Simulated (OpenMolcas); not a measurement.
# triplet P2H4: levels of theory compared

Aim: a comparison of 6 runs (UHF/STO-3G, UB3LYP/STO-3G, UM06-2X/STO-3G, UPBE/STO-3G, UPBE0/STO-3G, ROMP2/STO-3G) of triplet P2H4. 

The results are computed with OpenMolcas 26.06.

## 1. The structure to begin with

P2H4 has 6 atoms, charge 0, and is taken as a triplet. As SMILES of the parent species, `PP`. Geometry: relaxed at PBE0-D4/def2-TZVP. This is one conformer, not always the lowest. That shape belongs to the parent species and isn't relaxed for this state.

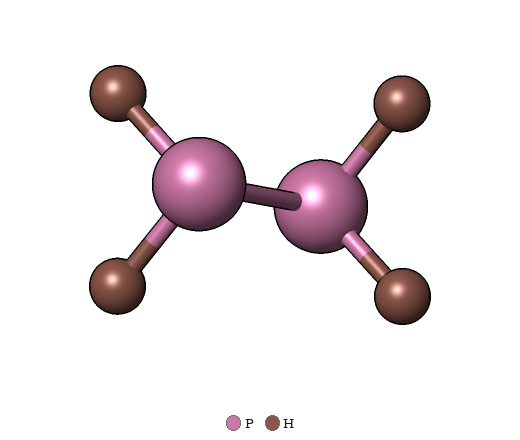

Viewed from a chosen angle; phosphorus pink, hydrogen brown.

## 2. The energy at UHF/STO-3G (run 1)

geom.xyz reads:

```xyz
6

P      0.365100    -1.048800    -0.082300
P     -0.365200     1.049100     0.078100
H     -0.497000    -1.521600     0.945000
H     -0.572100    -1.392900    -1.094900
H      0.502800     1.524600    -0.942900
H      0.566400     1.389600     1.097000
```

mol.input reads:

```
&GATEWAY
 BasLib=$CurrDir
 Coord=geom.xyz
 Basis=STO-3G
 Group=NoSym

&SEWARD

&SCF
 UHF
 Spin=3
 Thresholds=1e-10 1e-07 1e-07 1e-05
 PrOrbitals=1 1
```

The basis set STO-3G is read from a file made from the Basis Set Exchange's data (not shown).

Started as:

```
export MOLCAS_MEM=1860
pymolcas mol.input > mol.log
```

Standard output:

```text
--- Start Module: gateway ---
[...]
--- Stop Module: gateway /rc=_RC_ALL_IS_WELL_ ---
--- Start Module: seward ---
[...]
      Basis functions           22
--- Stop Module: seward /rc=_RC_ALL_IS_WELL_ ---
--- Start Module: scf ---
[...]
       Convergence after  17 Iterations
[...]
::    Total SCF energy                               -675.9144179190
[...]
      Total spin, S                                     1.0053757647
[...]
      Total electronic charge=   34.000000
      Total            charge=   -0.000000
[...]
      Dipole Moment (debye):
      Origin of the operator (angstrom)=   -0.0000    0.0001   -0.0019
                   X=  1.2034E-04               Y=  1.0895E-04               Z=  7.3814E-04           Total=  7.5578E-04
      Quadrupole Moment (debye*angstrom):
[...]
--- Stop Module: scf /rc=_RC_ALL_IS_WELL_ ---
[...]
```

Run time: 1.6 s. Hardware: 1 thread of Arm Neoverse V2, shared host; peak memory 0.37 GiB.

## 3. The energy at UB3LYP/STO-3G (run 2)

geom.xyz is that of step 2.

mol.inp reads:

```
>>> EXPORT MOLCAS_PRINT=2

&gateway
 baslib=$CurrDir
 coord=geom.xyz
 basis=STO-3G
 group=NoSym

&seward
 gridinput
 Grid=UltraFine
 End of Grid

&scf
 uhf
 spin=3
 ksdft=B3LYP
 thresholds=1e-10 1e-07 1e-07 1e-05
 prorbitals=1 1
```

The basis set STO-3G is read from a file made from the Basis Set Exchange's data (not shown).

Started as:

```
export MOLCAS_MEM=1860
pymolcas mol.inp > mol.log
```

Standard output:

```text
--- Start Module: gateway ---
[...]
--- Stop Module: gateway /rc=_RC_ALL_IS_WELL_ ---
--- Start Module: seward ---
[...]
      Basis functions           22
--- Stop Module: seward /rc=_RC_ALL_IS_WELL_ ---
--- Start Module: scf ---
[...]
       Convergence after  15 Iterations
[...]
::    Total KS-DFT energy                            -677.1400313438
[...]
      Total spin, S                                     1.0010037933
[...]
      Total electronic charge=   34.000000
      Total            charge=   -0.000000
[...]
      Dipole Moment (debye):
      Origin of the operator (angstrom)=   -0.0000    0.0001   -0.0019
                   X=  8.2907E-05               Y=  1.4505E-04               Z=  1.5810E-04           Total=  2.3002E-04
      Quadrupole Moment (debye*angstrom):
[...]
--- Stop Module: scf /rc=_RC_ALL_IS_WELL_ ---
[...]
```

Run time: 7.5 s. Hardware: 1 thread of Arm Neoverse V2, shared host; peak memory 0.37 GiB.

Runs 3 to 5 aren't shown in full; the table further down has their settings and results.

## 4. A single-point energy at ROMP2/STO-3G (run 6)

geom.xyz is that of step 3.

mol.input reads:

```
* H4P2 ROMP2

&GATEWAY
 BASLIB = $CurrDir
 COORD = geom.xyz
 BASIS = STO-3G
 GROUP = NoSym

&SEWARD

&SCF
 UHF
 SPIN = 3
 THRESHOLDS = 1e-10 1e-07 1e-07 1e-05
 PRORBITALS = 1 1

&RASSCF
 FILEORB = $Project.UnaOrb
 SPIN = 3
 NACTEL = 2 0 0
 INACTIVE = 16
 RAS2 = 2
 OUTORBITALS = Canonical
 ORBLISTING = Nothing

&CASPT2
 IPEA = 0.0
 FROZEN = 10
```

The basis set STO-3G is read from a file made from the Basis Set Exchange's data (not shown).

Started as:

```
export MOLCAS_MEM=1860
pymolcas mol.input > mol.log
```

Standard output:

```text
--- Start Module: gateway ---
[...]
--- Stop Module: gateway /rc=_RC_ALL_IS_WELL_ ---
[...]
      Basis functions           22
[...]
       Convergence after  17 Iterations
[...]
::    Total SCF energy                               -675.9144179190
[...]
      Total spin, S                                     1.0053757647
[...]
--- Start Module: rasscf ---
[...]
      Number of active orbitals                  2
[...]
      Spin quantum number                      1.0
[...]
      Active orbitals                            2
[...]
      Number of CSFs                             1
[...]
      Number of root(s) required                 1
[...]
      Convergence after  9 iterations
[...]
      printout of CI-coefficients larger than  0.05 for root  1
      energy=    -675.911835
      conf/sym  11     Coeff  Weight
             1  uu   1.00000 1.00000
      Natural orbitals and occupation numbers for root  1
      sym 1:   1.000000   1.000000
      ************************************************************************************************************************
      *                                                    Final results                                                     *
[...]
::    RASSCF root number  1 Total energy:   -675.91183470
[...]
      Total electronic charge=   34.000000
      Total            charge=   -0.000000
[...]
      Dipole Moment (debye):
      Origin of the operator (angstrom)=   -0.0000    0.0001   -0.0019
                   X=  1.1805E-04               Y=  1.1714E-04               Z=  6.7605E-04           Total=  6.9620E-04
      Quadrupole Moment (debye*angstrom):
[...]
--- Stop Module: rasscf /rc=_RC_ALL_IS_WELL_ ---
--- Start Module: caspt2 ---
[...]
 ###    WARNING: User changed nr of frozen orbitals.                         ###
 ###############################################################################
[...]
      E2 (Variational):          -0.0658533873
      Total energy:            -675.9776880860
[...]
      Reference weight:           0.96236
[...]
::    CASPT2 Root  1     Total energy:   -675.97768809
[...]
--- Stop Module: caspt2 /rc=_RC_ALL_IS_WELL_ ---
[...]
```

Wall time 2.3 s (1 thread of Arm Neoverse V2, shared host); peak memory 0.37 GiB.

## 5. Overview of the runs

```csv
run,level,integration grid,frozen core orbitals,energy (Eh),dipole moment (D),⟨S²⟩,wall time
1,UHF/STO-3G,–,–,-675.914418,0.00,2.016,1.6 s
2,UB3LYP/STO-3G,UltraFine,–,-677.140031,0.00,2.003,7.5 s
3,UM06-2X/STO-3G,UltraFine,–,-677.140329,0.00,2.005,9.6 s
4,UPBE/STO-3G,UltraFine,–,-676.781002,0.00,2.003,6.6 s
5,UPBE0/STO-3G,UltraFine,–,-676.880085,0.00,2.004,6.6 s
6,ROMP2/STO-3G,–,10,-675.977688,–,–,2.3 s
```

## 6. Results

| quantity | value |
| --- | --- |
| run 6: total energy | -675.97769 Eh |

What this shows: Totals of different functionals can't be ranked against each other. In runs 1, 2, 3, 4, 5, 6 the basis is minimal, so the values are rough. All runs together took 34 s, the longest 9.6 s.
